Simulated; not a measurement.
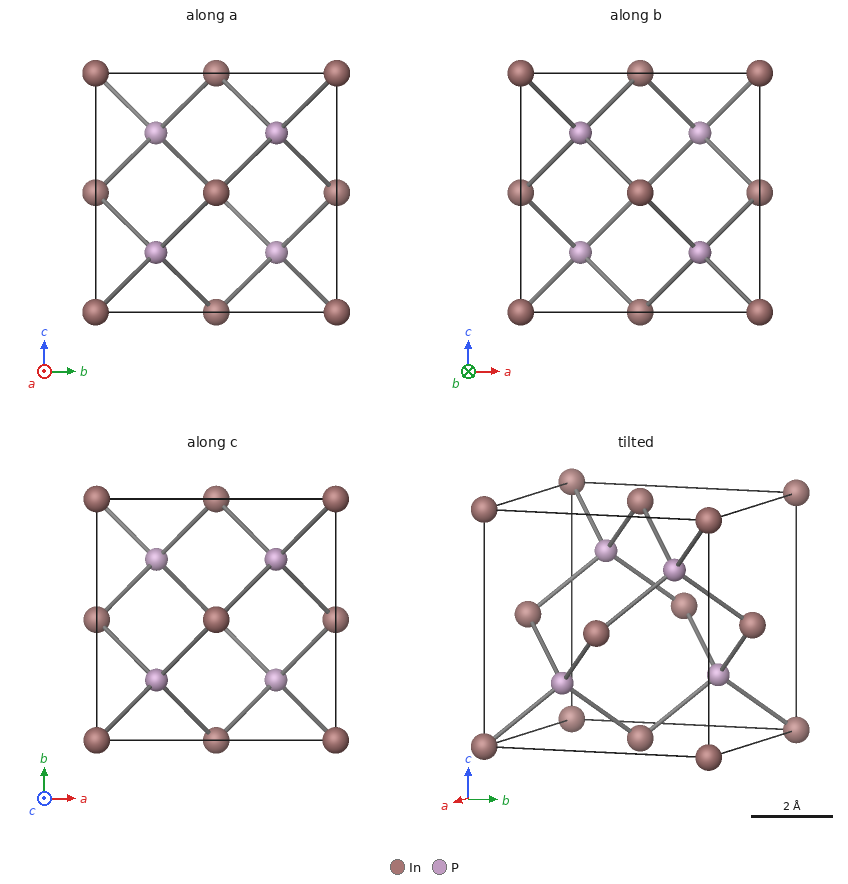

We look at a ball-and-stick model of the crystal along the a axis, along the b axis, along the c axis and slightly off an axis. Lines trace the edges of the drawn cell (a repeat of the simulation cell).

Lattice parameters: a = 5.9076 Å, b = 5.9667 Å, c = 5.9076 Å, α = 90.000°, β = 90.000°, γ = 90.000°.

Convert the drawing into a CIF in P1 with every atom of the cell.

```cif
data_structure
_symmetry_space_group_name_H-M 'P 1'
_symmetry_Int_Tables_number 1
_cell_length_a 5.9076
_cell_length_b 5.9667
_cell_length_c 5.9076
_cell_angle_alpha 90.000
_cell_angle_beta 90.000
_cell_angle_gamma 90.000
_cell_volume 208.23
loop_
_atom_site_label
_atom_site_type_symbol
_atom_site_fract_x
_atom_site_fract_y
_atom_site_fract_z
_atom_site_occupancy
In1 In 0.0000 0.0000 0.0000 1
P1 P 0.7500 0.2500 0.2500 1
In2 In 0.5000 0.0000 0.5000 1
P2 P 0.2500 0.2500 0.7500 1
In3 In 0.5000 0.5000 0.0000 1
P3 P 0.2500 0.7500 0.2500 1
In4 In 0.0000 0.5000 0.5000 1
P4 P 0.7500 0.7500 0.7500 1
```

It goes back to a structure type filled with these elements by a generator (whether the compound takes this form wasn't checked). Earlier steps of the study may have refined or changed the cell and positions. It was run through an electronic-structure code as a DFT input.

The run behind this (2 atoms in its input) took 3.4 s of wall time on one NVIDIA H100 GPU, with 2 threads of AMD EPYC 7R13 (Zen 3). The host was shared, and the program was a development build.
